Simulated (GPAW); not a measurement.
**K K ELNES/XANES of KCaCl3 (Cm) from DFT**

What does one-electron theory with a core hole give for the K K edge of KCaCl3 (Cm)?

Main program and level: GPAW 26.7.0; X-ray absorption from dipole matrix elements to empty bands, plane-wave PAW LDA.

## Step 1: The starting structure

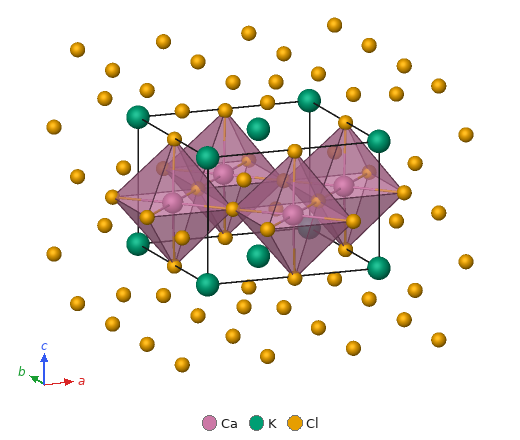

Start, viewed slightly off an axis; calcium pink, potassium teal, chlorine orange. This picture shows the conventional cell, with its axes. Some periodic images of atoms are drawn too.

## Step 2: The field without a hole

A plain self-consistent run shows whether there is a gap, which decides the set-up of the core-hole run.

Input file scf.py:

```python
import numpy as np
from ase import Atoms
from ase.parallel import parprint, paropen
from gpaw import GPAW, PW, FermiDirac, Mixer, MixerDif, setup_paths
from gpaw.test import gen
setup_paths.insert(0, '.')
gen('K', name='nch1s', xcname='LDA', corehole=(1, 0, 0), write_xml=True)
from gpaw.mpi import world
world.barrier()

atoms = Atoms('CaKCl3',
    cell=[[3.822865, -3.824314, 0],
     [3.822865, 3.824314, 0],
     [-0.000528, 0, 5.406517]],
    scaled_positions=[[0.497894, 0.497894, 0.485213],
     [0.998047, 0.998047, 0.999985],
     [0.999421, 0.495523, 0.482776],
     [0.507289, 0.507289, 0.985141],
     [0.495523, 0.999421, 0.482776]],
    pbc=True)
atoms.calc = calc = GPAW(legacy_gpaw=True, mode=PW(430), xc='LDA', setups={1: 'nch1s'},
    kpts={'size': (5, 5, 5), 'gamma': True}, occupations=FermiDirac(0.05),
    charge=0, mixer=Mixer(0.1, 5, 50), maxiter=150,
    convergence={'density': 0.0001}, txt='scf.txt')
energy = atoms.get_potential_energy() + calc.get_reference_energy()
ef = calc.get_fermi_level()
out = dict(energy=energy, fermi=ef, forces=atoms.get_forces().tolist())
parprint(f'all-electron energy {energy:.4f} eV, Fermi level {ef:.4f} eV')
ev = np.array([[calc.get_eigenvalues(k, s) for k in range(len(calc.get_ibz_k_points()))] for s in range(calc.get_number_of_spins())])
out['homo'], out['lumo'], out['counts'] = ev[ev < ef].max(), ev[ev > ef].min(), sorted(set((ev < ef).sum((0, 2)).tolist()))
out['filled'] = (ev[:, 0] < ef).sum(1).tolist()
import json
with paropen('out.json', 'w') as f:
    json.dump(out, f)
```

Launch:

```
OMP_NUM_THREADS=1 mpirun -n 4 gpaw python scf.py
```

Numbers of over 12 decimals in the logs are rounded to 6 here.

What it wrote:

```text
Input parameters:
  convergence: {density: 0.0001}
  kpts: {gamma: True,
         size: (5, 5, 5)}
  maxiter: 150
  mixer: {backend: pulay,
          beta: 0.1,
          method: separate,
          nmaxold: 5,
          weight: 50}
  mode: {ecut: 430.0,
         name: pw}
  occupations: {fixmagmom: False,
                name: fermi-dirac,
                width: 0.05}
  setups: {1: nch1s}

Initialize ...

[... PAW data sets ...]

Reference energy: -72364.471740  # eV

Spin-paired calculation

[... convergence settings ...]
Symmetries present (total): 2
  [... symmetry matrices ...]

125 k-points: 5 x 5 x 5 Monkhorst-Pack grid
39 k-points in the irreducible part of the Brillouin zone
       k-points in crystal coordinates                weights
   0:     0.00000000    0.00000000    0.00000000          1/125
   1:     0.00000000    0.00000000    0.20000000          2/125
   2:     0.00000000    0.00000000    0.40000000          2/125
   3:     0.20000000   -0.20000000    0.00000000          2/125
   4:     0.20000000   -0.20000000    0.20000000          4/125
   5:     0.20000000   -0.20000000    0.40000000          4/125
   6:     0.20000000    0.00000000   -0.40000000          4/125
   7:     0.20000000    0.00000000   -0.20000000          4/125
   8:     0.20000000    0.00000000    0.00000000          4/125
   9:     0.20000000    0.00000000    0.20000000          4/125
          ...
  38:     0.40000000    0.40000000    0.40000000          2/125

Wave functions: Plane wave expansion
  Cutoff energy: 430.000 eV
  Number of coefficients (min, max): 3188, 3207
  Pulay-stress correction: 0.000000 eV/Ang^3 (de/decut=0.000000)
  Using FFTW library
  Wavefunction extrapolation:
    Improved wavefunction reuse through dual PAW basis

Occupation numbers: Fermi-Dirac:
  width: 0.0500  # eV

Eigensolver
   Davidson(niter=2)

Densities:
  Coarse grid: 27*27*27 grid
  Fine grid: 54*54*54 grid
  Total Charge: 0.000000

Density mixing:
  Method: separate
  Backend: pulay
  Linear mixing parameter: 0.1
  old densities: 5
  Width of damping distribution: 1.1
  Damping of long wavelength oscillations: 50

[... Hamiltonian set-up ...]
Number of atoms: 5
Number of atomic orbitals: 22
Number of bands in calculation: 22
Number of valence electrons: 40
Bands to converge: occupied

... initialized

Initializing position-dependent things.

Density initialized from atomic densities
Creating initial wave functions:
  22 bands from LCAO basis set

         Cl       K

              Cl
        Ca
            Cl

Atomic positions and initial magnetic moments

Positions:
   0 Ca     3.806507   -0.000000    2.623312    ( 0.0000,  0.0000,  0.0000)
   1 K      7.630270    0.000000    5.406436    ( 0.0000,  0.0000,  0.0000)
   2 Cl     5.714714   -1.927064    2.610137    ( 0.0000,  0.0000,  0.0000)
   3 Cl     3.878075   -0.000000    5.326182    ( 0.0000,  0.0000,  0.0000)
   4 Cl     5.714714    1.927064    2.610137    ( 0.0000,  0.0000,  0.0000)

Unit cell:
           periodic     x           y           z      points  spacing
  1. axis:    yes    3.822865   -3.824314    0.000000    27     0.2003
  2. axis:    yes    3.822865    3.824314    0.000000    27     0.2003
  3. axis:    yes   -0.000528    0.000000    5.406517    27     0.2002

  Lengths:   5.407372   5.407372   5.406517
  Angles:   90.003956  90.003956  90.021713

Effective grid spacing dv^(1/3) = 0.2003

iter:   1   -21.573757
iter:   2   -21.528390   -1.20  -1.26
iter:   3   -21.347411   -1.65  -1.36
iter:   4   -21.308281   -1.81  -1.54
iter:   5   -21.280791   -2.73  -1.79
iter:   6   -21.281717   -3.53  -2.56
iter:   7   -21.280382c  -3.46  -2.58
iter:   8   -21.279640c  -4.27  -2.80
iter:   9   -21.279685c  -5.13  -3.30
iter:  10   -21.279606c  -4.87  -3.21
iter:  11   -21.279589c  -6.03  -3.64
iter:  12   -21.279593c  -6.50  -4.21c
iter:  13   -21.279590c  -6.29  -3.99
iter:  14   -21.279589c  -7.22  -4.29c
iter:  15   -21.279589c  -8.58c -4.86c

Converged after 15 iterations.

Dipole moment: (0.801547, -0.000000, 4.762520) |e|*Ang

Energy contributions relative to reference atoms: (reference = -72364.471740)

Kinetic:         +9.246766
Potential:       -9.051397
External:        +0.000000
XC:             -20.233862
Entropy (-ST):   -0.000000
Local:           -1.241096
SIC:             +0.000000
--------------------------
Free energy:    -21.279589
Extrapolated:   -21.279589

Showing only first 2 kpts
 Kpt  Band  Eigenvalues  Occupancy
  0    18     -0.59549    2.00000
  0    19     -0.59452    2.00000
  0    20      4.04265    0.00000
  0    21      6.97179    0.00000

  1    18     -0.64505    2.00000
  1    19     -0.64401    2.00000
  1    20      4.46182    0.00000
  1    21      5.83845    0.00000

Fermi level: 1.41986

Gap: 4.394 eV
Transition (v -> c):
  (s=0, k=38, n=19, [0.40, 0.40, 0.40]) -> (s=0, k=0, n=20, [0.00, 0.00, 0.00])
Direct/indirect transitions are different
Direct gap: 4.637 eV
Transition at: (s=0, k=0, n=19, [0.00, 0.00, 0.00])

Forces in eV/Ang:
  0 Ca    0.05087    0.00000    0.00931
  1 K    -0.01698    0.00000    0.03757
  2 Cl   -0.01188    0.01328   -0.02261
  3 Cl   -0.00942    0.00000   -0.00140
  4 Cl   -0.01188   -0.01328   -0.02261
Scalar-relativistic atomic LDA calculation for K (Potassium, Z=19)
Core hole in 1s state (1s occupation: 2.0)
600 radial gridpoints.
|------------------------------------------------|
|------------------------------------------------|
[... the atom generator's iteration count ...]

Energy contributions:
-------------------------
Kinetic:     +603.629459
XC:           -31.781403
Potential:  -1172.356607
-------------------------
Total:       -600.508551

state      eigenvalue         ekin         rmax
-----------------------------------------------
1s^2.0 :  -129.023652   173.465960        0.053
2s^2.0 :   -12.943555    28.374506        0.319
2p^6.0 :   -10.290743    27.445434        0.263
3s^2.0 :    -1.292727     5.171372        1.076
3p^6.0 :    -0.692304     4.089400        1.153
4s^1.0 :    -0.089213     0.396780        4.027
-----------------------------------------------
(units: Bohr and Hartree)

Generating PAW setup
Kinetic energy of the core from tauc = 570.654399
Cutoffs:
rc(s)=2.120
rc(p)=2.090
rc(d)=1.770
rc(vbar)=2.070
rc(comp)=2.090
rc(nct)=2.120

Kinetic energy of the core states: 568.353535
Charge: 0.0
Core electrons: 10.0
Valence electrons: 9.0
Pseudo-core charge: 0.000523
Shape function alpha=2.289
Pseudo-electron charge 7.262086
state    eigenvalue         norm
--------------------------------
3s(2) :    -1.292727     0.968078
4s(1) :    -0.089213     0.996153
3p(6) :    -0.692304     0.721542
*p    :     0.307696
*d    :     0.000000
--------------------------------

Diagonalizing with gridspacing h=0.050

state   all-electron     PAW
-------------------------------
3s:      -1.292727    -1.293301
3p:      -0.692304    -0.693571
*d:                    0.006385
*f:                    0.053587
-------------------------------
all-electron energy -72385.7513 eV, Fermi level 1.4199 eV
```

The job ended after 14 s (4 MPI ranks of Arm Neoverse V2, shared host; peak memory 0.2 GiB; 54 s of CPU time).

The mesh shows a gap of 4.39 eV, so the hole is first treated in a charged cell, without the excited electron.

## Step 3: Spectrum without a core hole, K atom 2

This cheap baseline ignores the attraction of the hole: it shows the absorber's empty states as they are in the ground state. The data set with a hole of occupation 0 only carries the core orbital.

The absorber has 7 Cl at 3.75 to 3.83 Å and 5 Cl at 3.88 to 3.89 Å (distorted cuboctahedral, site symmetry m).

Input file xas.py:

```python
import numpy as np
from ase import Atoms
from ase.parallel import parprint, paropen
from gpaw import GPAW, PW, FermiDirac, Mixer, MixerDif, setup_paths
from gpaw.test import gen
setup_paths.insert(0, '.')
gen('K', name='nch1s', xcname='LDA', corehole=(1, 0, 0), write_xml=True)
from gpaw.mpi import world
world.barrier()

atoms = Atoms('CaKCl3',
    cell=[[3.822865, -3.824314, 0],
     [3.822865, 3.824314, 0],
     [-0.000528, 0, 5.406517]],
    scaled_positions=[[0.497894, 0.497894, 0.485213],
     [0.998047, 0.998047, 0.999985],
     [0.999421, 0.495523, 0.482776],
     [0.507289, 0.507289, 0.985141],
     [0.495523, 0.999421, 0.482776]],
    pbc=True)
atoms.calc = calc = GPAW(legacy_gpaw=True, mode=PW(430), xc='LDA', setups={1: 'nch1s'},
    kpts={'size': (5, 5, 5), 'gamma': True}, occupations=FermiDirac(0.02),
    charge=0, mixer=Mixer(0.1, 5, 50), maxiter=150,
    convergence={'density': 0.0001}, txt='scf.txt')
energy = atoms.get_potential_energy() + calc.get_reference_energy()
ef = calc.get_fermi_level()
out = dict(energy=energy, fermi=ef, forces=atoms.get_forces().tolist())
parprint(f'all-electron energy {energy:.4f} eV, Fermi level {ef:.4f} eV')
ev = np.array([[calc.get_eigenvalues(k, s) for k in range(len(calc.get_ibz_k_points()))] for s in range(calc.get_number_of_spins())])
out['homo'], out['lumo'], out['counts'] = ev[ev < ef].max(), ev[ev > ef].min(), sorted(set((ev < ef).sum((0, 2)).tolist()))
out['filled'] = (ev[:, 0] < ef).sum(1).tolist()

from ase.units import Ha
from gpaw.xas import dipole_matrix_elements
nb = int(calc.get_number_of_electrons() / 2) + 97
top, nb = nb, nb + 8 + nb // 12
nscf = calc.fixed_density(kpts={'size': (3, 3, 3), 'gamma': True}, nbands=nb,
    convergence={'bands': top, 'eigenstates': 1e-5}, maxiter=60, txt='nscf.txt')
cell = atoms.cell.array
ops = [cell.T @ U.T @ np.linalg.inv(cell.T) for U in nscf.wfs.kd.symmetry.op_scc]
filled = [20]  # bands filled in the ground state, by spin
E = np.arange(-25, 34, 0.1)
fwhm = np.interp(E, [4, 25], [0.9, 3.5])
Y, X, zero, highest = 0, 0, 1e9, 1e9
for spin in range(nscf.get_number_of_spins()):
    wfs = nscf.wfs
    A = dipole_matrix_elements(wfs.setups[1])
    eps = np.zeros((wfs.kd.nibzkpts, nb))
    d = np.zeros((3, A.shape[1], wfs.kd.nibzkpts, nb), complex)
    for kpt in wfs.kpt_u:
        if kpt.s == spin and 1 in kpt.P_ani:
            eps[kpt.k] = kpt.eps_n * Ha
            d[:, :, kpt.k] = (kpt.weight * wfs.nspins / 2) ** 0.5 * np.inner(A, kpt.P_ani[1])
    world.sum(eps)
    world.sum(d)
    T = np.einsum('amkn,bmkn->abkn', d, d.conj()).real
    T = sum(np.einsum('ai,ijkn,bj->abkn', R, T, R) for R in ops) / len(ops)
    empty = np.ones_like(eps, bool) & (np.arange(nb) >= filled[spin])
    zero, highest = min(zero, eps[empty].min()), min(highest, eps[:, top - 1].min())
    lines = [(eps, T, empty)] if spin == 0 else lines + [(eps, T, empty)]
for eps, T, empty in lines:
    f = np.einsum('aakn->akn', T).reshape(3, -1)
    x = eps.ravel() - zero
    w = np.interp(x, E, fwhm) / 2.35482
    g = np.exp(-0.5 * ((E[:, None] - x) / w) ** 2) / (w * (2 * np.pi) ** 0.5)
    Y = Y + (f * empty.ravel()) @ g.T
    X = X + (f * ~empty.ravel()) @ g.T
out.update(E=E.round(2).tolist(), xas=Y.tolist(), xes=X.tolist(), zero=zero, valid=highest - zero, nk=len(eps), nb=nb)
for i in range(0, len(E), 10):
    parprint(f'{E[i]:7.2f}', *(f'{v:10.3e}' for v in Y[:, i]))
import json
with paropen('out.json', 'w') as f:
    json.dump(out, f)
```

Launch:

```
OMP_NUM_THREADS=1 mpirun -n 4 gpaw python xas.py
```

What it wrote:

```text
Input parameters:
  convergence: {density: 0.0001}
  kpts: {gamma: True,
         size: (5, 5, 5)}
  maxiter: 150
  mixer: {backend: pulay,
          beta: 0.1,
          method: separate,
          nmaxold: 5,
          weight: 50}
  mode: {ecut: 430.0,
         name: pw}
  occupations: {fixmagmom: False,
                name: fermi-dirac,
                width: 0.02}
  setups: {1: nch1s}

Initialize ...

[...]
*p    :     0.307696
*d    :     0.000000
--------------------------------

Diagonalizing with gridspacing h=0.050

state   all-electron     PAW
-------------------------------
3s:      -1.292727    -1.293301
3p:      -0.692304    -0.693571
*d:                    0.006385
*f:                    0.053587
-------------------------------
all-electron energy -72385.7513 eV, Fermi level 1.4199 eV
[...]
32.00  9.137e-07  9.048e-07  9.001e-07
  33.00  8.301e-07  8.204e-07  8.043e-07
[key lines of the parts left out:]
Converged after 15 iterations.
Dipole moment: (0.801547, -0.000000, 4.762520) |e|*Ang
Free energy:    -21.279589
Fermi level: 1.41986
```

It took 34 s on 4 MPI ranks; peak memory 0.25 GiB; 2.3 min of CPU time.

The K K spectrum, K atom 2, no core hole (energy from the lowest empty level; intensity scaled to a mean of 1 over the first 20 eV):

```tsv
E (eV)	intensity
-2.0	0.00
-0.5	0.00
1.0	0.13
2.5	0.42
4.0	1.29
5.5	2.90
7.0	0.41
8.5	0.29
10.0	0.37
11.5	1.25
13.0	1.31
14.5	1.76
16.0	1.46
17.5	0.81
19.0	0.76
20.5	1.00
22.0	0.92
23.5	1.03
25.0	1.17
26.5	1.32
28.0	1.44
29.5	1.25
31.0	0.97
```

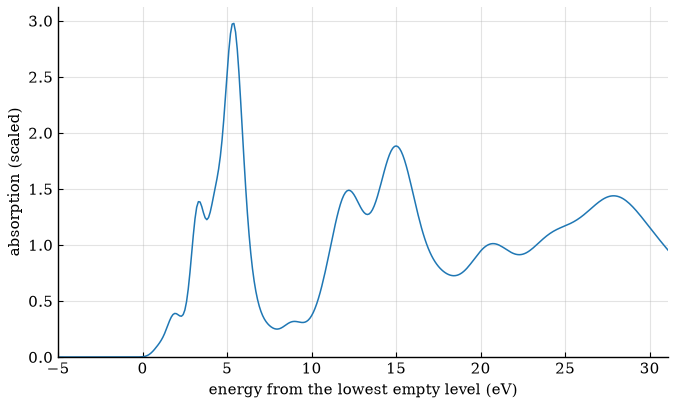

The K K edge, K atom 2, no core hole: main maxima at 5.4, 12.2 and 15.0 eV.

Main maxima below 30 eV (height): 3.3 eV (1.39), 5.4 eV (2.98), 12.2 eV (1.49), 15.0 eV (1.88), 20.7 eV (1.01) and 27.9 eV (1.44). A K edge sees empty p states on the absorber.

The same matrix elements for filled bands give the K K emission of K atom 2 (ground-state approximation; energy from the lowest empty level, largest value 1):

```tsv
E (eV)	emission
-24.0	0.00
-22.5	0.00
-21.0	0.00
-19.5	0.00
-18.0	0.00
-16.5	0.50
-15.0	0.03
-13.5	0.00
-12.0	0.00
-10.5	0.00
-9.0	0.00
-7.5	0.00
-6.0	0.00
-4.5	0.00
-3.0	0.00
-1.5	0.00
0.0	0.00
1.5	0.00
3.0	0.00
```

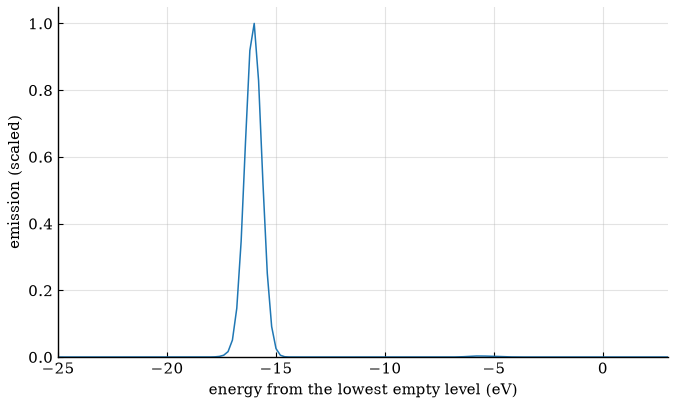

X-ray emission from the filled bands.

Emission maxima: -16.0 eV (1.00).

## Step 4: Supercell without a hole, the energy reference

The photon energy needs a difference of total energies, so the cell and mesh of the coming hole run are first run without a hole.

Edit scf.py of step 2 so:

```diff
@@ -10,14 +10,19 @@
 
-atoms = Atoms('CaKCl3',
-    cell=[[3.822865, -3.824314, 0],
-     [3.822865, 3.824314, 0],
-     [-0.000528, 0, 5.406517]],
-    scaled_positions=[[0.497894, 0.497894, 0.485213],
-     [0.998047, 0.998047, 0.999985],
-     [0.999421, 0.495523, 0.482776],
-     [0.507289, 0.507289, 0.985141],
-     [0.495523, 0.999421, 0.482776]],
+atoms = Atoms('Ca2K2Cl6',
+    cell=[[-7.64573, 0, 0],
+     [3.822337, -3.824314, 5.406517],
+     [3.822337, 3.824314, 5.406517]],
+    scaled_positions=[[0.7447125, 0.2426065, 0.2426065],
+     [0.2447125, 0.7426065, 0.7426065],
+     [0.5019455, 0.4999925, 0.4999925],
+     [0.0019455, 0.9999925, 0.9999925],
+     [0.493916, 0.493337, 0.989439],
+     [0.993916, 0.993337, 0.489439],
+     [0.9852815, 0.4925705, 0.4925705],
+     [0.4852815, 0.9925705, 0.9925705],
+     [0.493916, 0.989439, 0.493337],
+     [0.993916, 0.489439, 0.993337]],
     pbc=True)
-atoms.calc = calc = GPAW(legacy_gpaw=True, mode=PW(430), xc='LDA', setups={1: 'nch1s'},
-    kpts={'size': (5, 5, 5), 'gamma': True}, occupations=FermiDirac(0.05),
+atoms.calc = calc = GPAW(legacy_gpaw=True, mode=PW(430), xc='LDA', setups={2: 'nch1s'},
+    kpts={'size': (2, 2, 2), 'gamma': True}, occupations=FermiDirac(0.02),
     charge=0, mixer=Mixer(0.1, 5, 50), maxiter=150,
```

Launch:

```
OMP_NUM_THREADS=1 mpirun -n 4 gpaw python scf.py
```

What it wrote:

```text
Input parameters:
  convergence: {density: 0.0001}
  kpts: {gamma: True,
         size: (2, 2, 2)}
  maxiter: 150
  mixer: {backend: pulay,
          beta: 0.1,
          method: separate,
          nmaxold: 5,
          weight: 50}
  mode: {ecut: 430.0,
         name: pw}
  occupations: {fixmagmom: False,
                name: fermi-dirac,
                width: 0.02}
  setups: {2: nch1s}

Initialize ...

[...]
3s(2) :    -1.292727     0.968078
4s(1) :    -0.089213     0.996153
3p(6) :    -0.692304     0.721542
*p    :     0.307696
*d    :     0.000000
--------------------------------

Diagonalizing with gridspacing h=0.050

state   all-electron     PAW
-------------------------------
3s:      -1.292727    -1.293301
3p:      -0.692304    -0.693571
*d:                    0.006385
*f:                    0.053587
-------------------------------
all-electron energy -144771.4854 eV, Fermi level 1.4451 eV
[key lines of the parts left out:]
Converged after 15 iterations.
Dipole moment: (-0.396803, -0.000000, 18.399332) |e|*Ang
Free energy:    -42.541951
Fermi level: 1.44511
```

Elapsed: 13 s, on 4 MPI ranks; peak memory 0.24 GiB.

Reference energy: -144771.485 eV with the cores included.

(Continued in part 2 of 3.)

[Banner, clock and machine lines of the logs are left out without a mark of their own.]

[Logs are printed without paths, hosts, clocks, repeated set-up lines and the standing remarks that a program may print on its own settings, such as how far it seeks lower states.]

[Hosts, paths, dates, database ids (printed as entryN), source tags and the programs' standing remarks are cut or masked in the printed files.]

[Lists of maxima count a maximum above −3 eV only where it reaches 4 % of the highest in the window and stands out from its surroundings by 2 % of it (1.5 % where it reaches 55 %); shoulders and weaker maxima are passed over, and of the rest the first, up to two pre-edge ones and the few strongest are named.]
